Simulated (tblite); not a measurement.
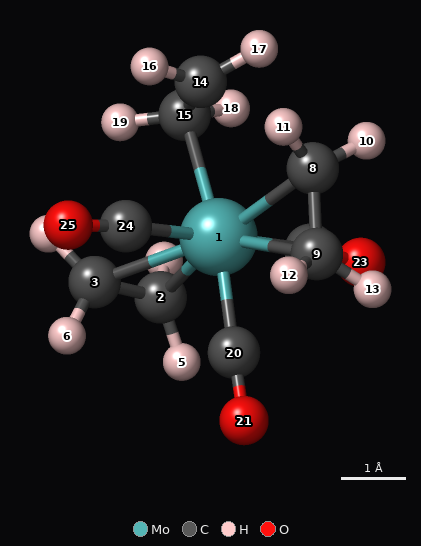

Figure 1. The structure as given in the input (ball-and-stick view, seen at a tilt; atoms are numbered from 1 in the order of the input). Sticks mark near contacts. Bond lengths as drawn: C–C 1.36 to 1.40 Å, C–H 1.08 to 1.09 Å, C–Mo 1.93 to 2.44 Å and C–O 1.14 to 1.15 Å.

**Run report: C$_{9}$H$_{12}$MoO$_{3}$, saddle-point search**

C$_{9}$H$_{12}$MoO$_{3}$ (mer-Mo(C2H4)3(CO)3), computed with GFN2-xTB saddle search (eigenvector following) and harmonic vibrations, gas phase (tblite 0.8.0).

### What the program printed
```
step      E/eV     max force
  0   -1078.45872   0.0419
  1   -1078.46244   0.0622
  2   -1078.46068   0.1593
  3   -1078.46275   0.0030
lowest wavenumbers (cm-1): -54.0 59.5 62.0 80.3 95.8 107.0
```

### Trajectory as extended XYZ (Å, eV, eV/Å), 4 frames, from step=0 to step=3
```
25
Properties=species:S:1:pos:R:3:forces:R:3 step=0 energy=-1078.45872
Mo   -0.2685    0.0313   -0.0399   -0.0110   0.0010   0.0170
C    -0.3803    0.9942    2.0427    0.0050   0.0100   0.0020
C    -0.4568   -0.3922    2.2235   -0.0050   0.0020  -0.0090
H     0.5089    1.5186    2.3790    0.0120   0.0040   0.0160
H    -1.2932    1.5703    2.1594    0.0100   0.0130   0.0110
H    -1.4205   -0.8184    2.4888   -0.0140   0.0200  -0.0340
H     0.3761   -0.9079    2.6957   -0.0100  -0.0090  -0.0060
C     0.1239   -0.2518   -2.3095   -0.0160  -0.0090  -0.0100
C    -1.2510   -0.0708   -2.1514    0.0010  -0.0100  -0.0090
H     0.6880    0.5577   -2.7677    0.0020  -0.0190   0.0160
H     0.4694   -1.2443   -2.5844   -0.0030   0.0010  -0.0030
H    -1.9024   -0.9314   -2.2785    0.0050   0.0090   0.0010
H    -1.6897    0.8709   -2.4737    0.0000  -0.0210   0.0230
C     2.0723   -0.6950   -0.4454   -0.0010   0.0010   0.0010
C     2.0771    0.1350    0.6259   -0.0080   0.0090  -0.0010
H     2.0721   -1.7696   -0.3077    0.0070   0.0040   0.0050
H     2.4403   -0.3482   -1.4009    0.0160  -0.0030   0.0080
H     2.4430    1.1505    0.5178   -0.0180  -0.0040  -0.0190
H     2.1421   -0.2763    1.6269    0.0000   0.0170  -0.0130
C    -2.1866    0.2738   -0.0355    0.0110  -0.0020   0.0000
O    -3.3225    0.4200   -0.0507    0.0080  -0.0010   0.0060
C    -0.0212    1.9570   -0.3063    0.0050   0.0000   0.0060
O     0.0681    3.0931   -0.3717   -0.0030  -0.0010   0.0220
C    -0.5405   -1.8883    0.2458    0.0070  -0.0080  -0.0170
O    -0.7482   -2.9785    0.5176    0.0000  -0.0030  -0.0140
25
Properties=species:S:1:pos:R:3:forces:R:3 step=1 energy=-1078.46244
Mo   -0.2631    0.0324   -0.0404    0.0080   0.0000  -0.0010
C    -0.3539    1.0101    2.0408   -0.0060  -0.0300   0.0170
C    -0.4927   -0.3742    2.2153   -0.0060   0.0250   0.0110
H     0.5535    1.4938    2.3941   -0.0320  -0.0150  -0.0070
H    -1.2420    1.6266    2.1519    0.0290  -0.0210   0.0010
H    -1.4820   -0.7576    2.4553    0.0420   0.0180  -0.0050
H     0.3086   -0.9282    2.7009   -0.0310   0.0220  -0.0150
C     0.1184   -0.2953   -2.3094    0.0010   0.0010  -0.0020
C    -1.2530   -0.0991   -2.1452    0.0000  -0.0030  -0.0010
H     0.6876    0.5023   -2.7805   -0.0030  -0.0050   0.0010
H     0.4559   -1.2945   -2.5694   -0.0020   0.0050   0.0010
H    -1.9133   -0.9553   -2.2533    0.0040   0.0050   0.0000
H    -1.6861    0.8415   -2.4756    0.0000  -0.0020   0.0000
C     2.0869   -0.6516   -0.4765    0.0050   0.0300   0.0410
C     2.0689    0.1258    0.6357    0.0100  -0.0330  -0.0470
H     2.1011   -1.7327   -0.3907    0.0040   0.0470   0.0000
H     2.4642   -0.2526   -1.4097   -0.0160  -0.0190   0.0470
H     2.4210    1.1514    0.5765   -0.0100  -0.0430   0.0000
H     2.1304   -0.3327    1.6173    0.0030   0.0180  -0.0400
C    -2.1801    0.2761   -0.0279   -0.0040   0.0010  -0.0020
O    -3.3155    0.4257   -0.0346    0.0030  -0.0010   0.0010
C    -0.0231    1.9619   -0.2878    0.0040   0.0620   0.0030
O     0.0586    3.1010   -0.3162   -0.0040  -0.0610  -0.0010
C    -0.5234   -1.8903    0.2356   -0.0010  -0.0060   0.0030
O    -0.7267   -2.9844    0.4940    0.0010   0.0060  -0.0030
25
Properties=species:S:1:pos:R:3:forces:R:3 step=2 energy=-1078.46068
Mo   -0.2584    0.0332   -0.0375    0.0200  -0.0060   0.0000
C    -0.3549    1.0192    2.0415    0.0000   0.0040  -0.0030
C    -0.5053   -0.3611    2.2212    0.0010  -0.0030  -0.0040
H     0.5535    1.4963    2.3970    0.0050   0.0020   0.0030
H    -1.2378    1.6426    2.1447   -0.0020   0.0040  -0.0010
H    -1.4974   -0.7363    2.4553   -0.0060   0.0000   0.0000
H     0.2876   -0.9176    2.7141    0.0060  -0.0040   0.0010
C     0.1166   -0.3092   -2.3098    0.0050   0.0020  -0.0010
C    -1.2538   -0.1144   -2.1393   -0.0040   0.0000   0.0020
H     0.6807    0.4867   -2.7892   -0.0010  -0.0030   0.0000
H     0.4561   -1.3089   -2.5641   -0.0010   0.0010  -0.0010
H    -1.9132   -0.9722   -2.2375    0.0020   0.0020   0.0000
H    -1.6896    0.8232   -2.4746   -0.0010  -0.0010   0.0000
C     2.0923   -0.6174   -0.5049    0.0180   0.0770   0.1300
C     2.0664    0.0964    0.6536    0.0220  -0.0950  -0.1260
H     2.1116   -1.7044   -0.4807    0.0110   0.1410   0.0030
H     2.4742   -0.1622   -1.4135   -0.0430  -0.0580   0.1270
H     2.4174    1.1268    0.6543   -0.0310  -0.1270  -0.0030
H     2.1265   -0.4195    1.6099    0.0040   0.0620  -0.1260
C    -2.1751    0.2794   -0.0255   -0.0010   0.0000   0.0010
O    -3.3103    0.4309   -0.0306   -0.0010  -0.0010   0.0000
C    -0.0155    1.9606   -0.2980   -0.0060  -0.0720  -0.0030
O     0.0673    3.0979   -0.3402    0.0050   0.0750   0.0010
C    -0.5169   -1.8883    0.2470    0.0000   0.0080  -0.0030
O    -0.7221   -2.9817    0.5063   -0.0010  -0.0090   0.0040
25
Properties=species:S:1:pos:R:3:forces:R:3 step=3 energy=-1078.46275
Mo   -0.2618    0.0328   -0.0398    0.0000   0.0000   0.0000
C    -0.3541    1.0111    2.0420    0.0000   0.0000   0.0000
C    -0.4955   -0.3713    2.2168    0.0000   0.0000   0.0000
H     0.5527    1.4930    2.3959    0.0000   0.0000   0.0000
H    -1.2404    1.6288    2.1514    0.0000   0.0000   0.0000
H    -1.4845   -0.7525    2.4550    0.0000   0.0000   0.0000
H     0.3032   -0.9257    2.7032    0.0000   0.0000   0.0000
C     0.1178   -0.2979   -2.3095    0.0000   0.0000   0.0000
C    -1.2534   -0.1022   -2.1438    0.0000   0.0000   0.0000
H     0.6856    0.4990   -2.7829    0.0000   0.0000   0.0000
H     0.4556   -1.2971   -2.5681    0.0000   0.0000   0.0000
H    -1.9132   -0.9589   -2.2494    0.0000   0.0000   0.0000
H    -1.6875    0.8374   -2.4755    0.0000   0.0000   0.0000
C     2.0872   -0.6440   -0.4809    0.0000   0.0010   0.0020
C     2.0683    0.1196    0.6390    0.0000  -0.0020  -0.0020
H     2.1038   -1.7247   -0.4074    0.0000   0.0020   0.0010
H     2.4641   -0.2342   -1.4078   -0.0010  -0.0020   0.0020
H     2.4201    1.1446    0.5916    0.0000  -0.0020  -0.0010
H     2.1308   -0.3498    1.6142    0.0000   0.0020  -0.0020
C    -2.1788    0.2771   -0.0279    0.0000   0.0000   0.0000
O    -3.3142    0.4268   -0.0341    0.0000   0.0000   0.0000
C    -0.0208    1.9617   -0.2906    0.0000   0.0010   0.0000
O     0.0616    3.1000   -0.3237    0.0000  -0.0010   0.0000
C    -0.5217   -1.8896    0.2374    0.0000   0.0000   0.0000
O    -0.7250   -2.9839    0.4948    0.0000   0.0000   0.0000
```

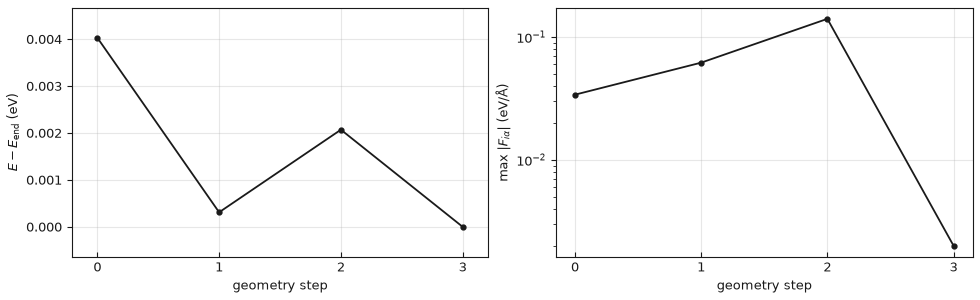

Figure 2. Progress of the saddle-point search, step by step (steps are counted from 0).

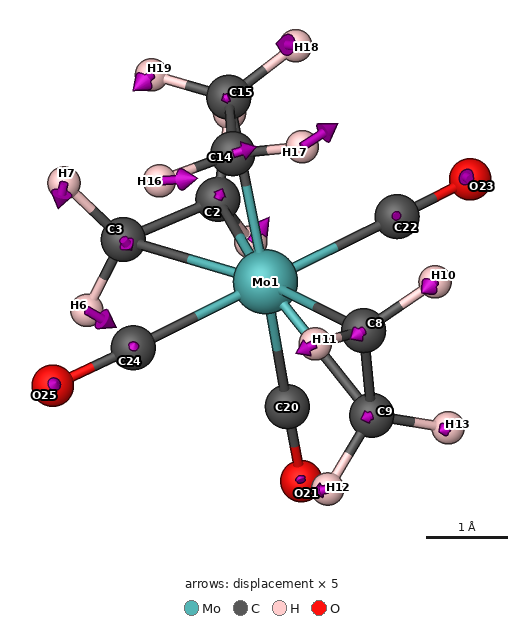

Figure 3. The starting structure with the displacements as pink arrows, magnified 5 times (ball-and-stick view, seen at a tilt). The two geometries are laid on each other by the best rigid fit. The largest moves after the best rigid fit, 0.12 Å, are those of H16 and H17. Largest moves by element: H 0.12 Å, C 0.06 Å, O 0.05 Å, Mo 0.01 Å. Among the contacts that change: Mo1–C15 2.440 → 2.429 Å, Mo1–C3 2.310 → 2.304 Å, Mo1–C2 2.297 → 2.302 Å, Mo1–C8 2.321 → 2.325 Å. The energy falls by 0.004 eV in 3 geometry steps. The largest force component goes from 0.034 to 0.002 eV/Å. (Atoms are counted from 1 in the order of the input.)

This output came from the following input.

### Input file
```
{"job": {"xc": "GFN2-xTB", "basis": "xTB", "kind": "saddle"}, "charge": 0, "multiplicity": 1}
Mo    -0.268477     0.031297    -0.039896
C     -0.380330     0.994237     2.042653
C     -0.456816    -0.392205     2.223545
H      0.508870     1.518627     2.379029
H     -1.293153     1.570328     2.159376
H     -1.420536    -0.818354     2.488777
H      0.376073    -0.907868     2.695702
C      0.123921    -0.251836    -2.309502
C     -1.250971    -0.070755    -2.151364
H      0.687968     0.557676    -2.767719
H      0.469378    -1.244282    -2.584416
H     -1.902359    -0.931386    -2.278526
H     -1.689677     0.870948    -2.473671
C      2.072331    -0.695006    -0.445371
C      2.077074     0.134976     0.625862
H      2.072136    -1.769612    -0.307668
H      2.440342    -0.348233    -1.400864
H      2.443034     1.150508     0.517841
H      2.142146    -0.276276     1.626924
C     -2.186648     0.273825    -0.035465
O     -3.322509     0.420049    -0.050698
C     -0.021219     1.956958    -0.306311
O      0.068119     3.093094    -0.371693
C     -0.540503    -1.888258     0.245841
O     -0.748191    -2.978451     0.517614
```

The first line tells a small driver script what to run in tblite; the rest is the geometry in Å.

Run as:
```bash
OMP_NUM_THREADS=1 python <driver script> task.json out
```

### Key numbers

```json
{"quantity": "outcome", "value": "converged"}
{"quantity": "total energy", "value": "−1078.4627 eV"}
{"quantity": "point group", "value": "C1"}
{"quantity": "hardware", "value": "1 CPU thread, shared host"}
{"quantity": "wall time", "value": "15 s"}
{"quantity": "peak memory", "value": "0.18 GiB"}
```

Hardware: one thread of Arm Neoverse N1. The machine was shared with other jobs.
